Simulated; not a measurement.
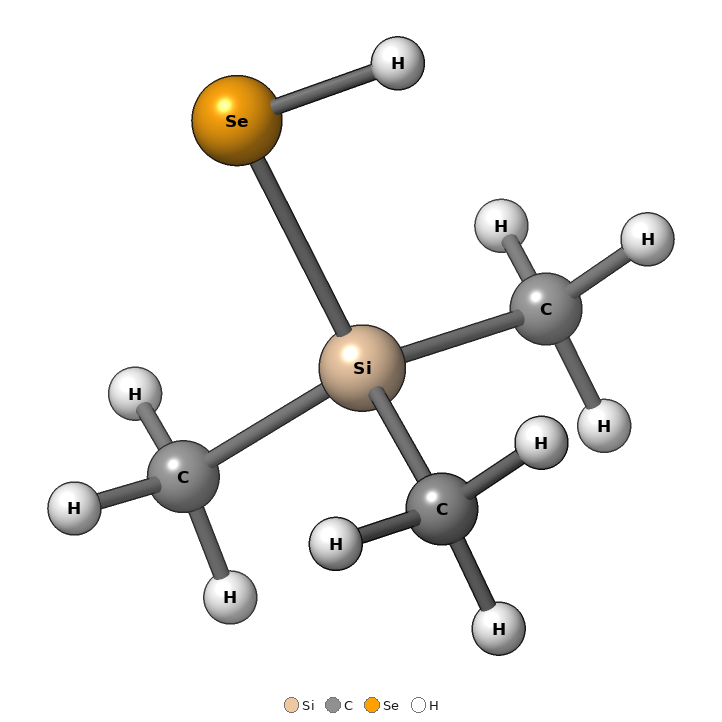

Computed geometry: PBE0-D4/def2-TZVP optimisation.

Identify the structure.

Formula C3H10SeSi. This geometry has Cs symmetry. Coordination: 1 Si tetrahedral; 3 C tetrahedral; 1 Se bent.

More results for the same structure follow; atom numbers are the same in all pictures, views and colours differ.

## Dipole moment

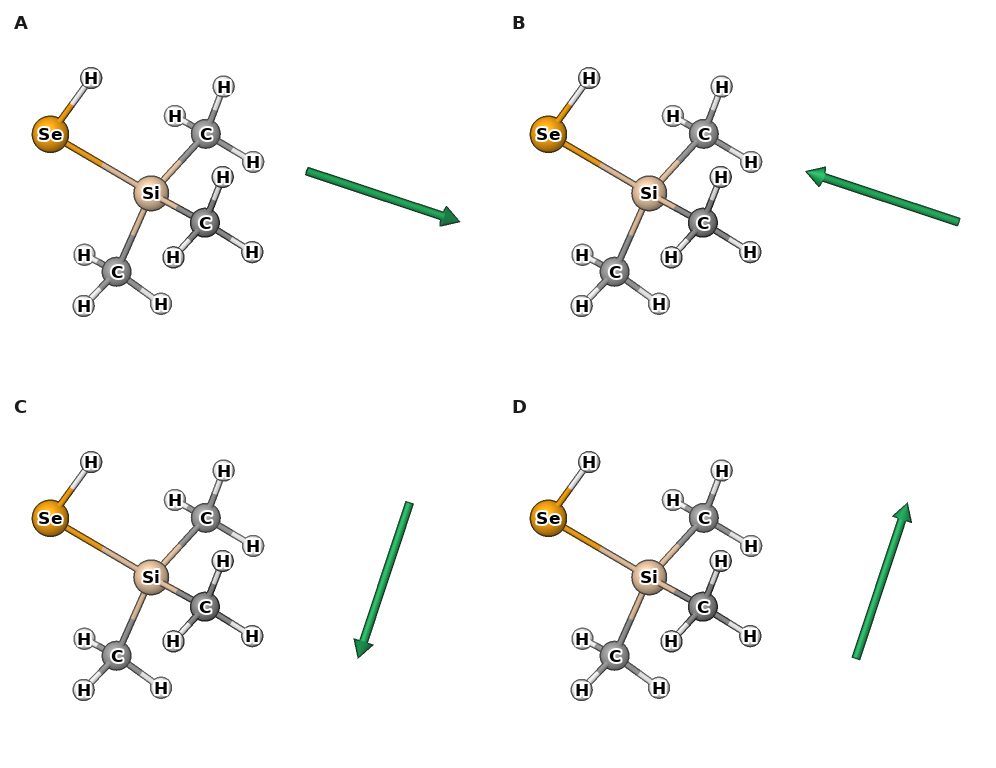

The same molecule four times, each with an arrow. Method: RKS PBE0-D4/def2-TZVP.

Which arrow points along the dipole moment, from the negative to the positive end?

Answer. A. The dipole moment is 1.93 D.

## Electronic properties

Properties computed with RKS CAM-B3LYP-D4/def2-TZVPP.

Estimate the dispersion correction.

Answer. −31.9 kJ/mol.

## Vibrations

Harmonic vibrations computed with RKS PBE0-D4/def2-TZVP at a stationary point of the same level.

List the wavenumbers.

Answer. 39 modes: 124, 147, 149, 163, 173, 176, 194, 215, 218, 372, 607, 633, 682, 696, 704, 763, 781, 861, 862, 867, 1272, 1273, 1281, 1436, 1442, 1444, 1450, 1451, 1462, 2441, 3044, 3045, 3048, 3125, 3126, 3130, 3140, 3142, 3142 cm⁻¹.

Wall-clock times with 15 atoms in the input: CAM-B3LYP-D4/def2-TZVPP, 7 s; PBE0-D4/def2-TZVP relaxation, 18 s; PBE0-D4/def2-TZVP vibrational analysis, 3.1 min. They ran on one NVIDIA H100 GPU, with 5 threads of AMD EPYC 7R13. The times give a sense of scale, and aren't a controlled comparison. The hosts and some GPUs were shared, so the times are rough. The program was a development build.
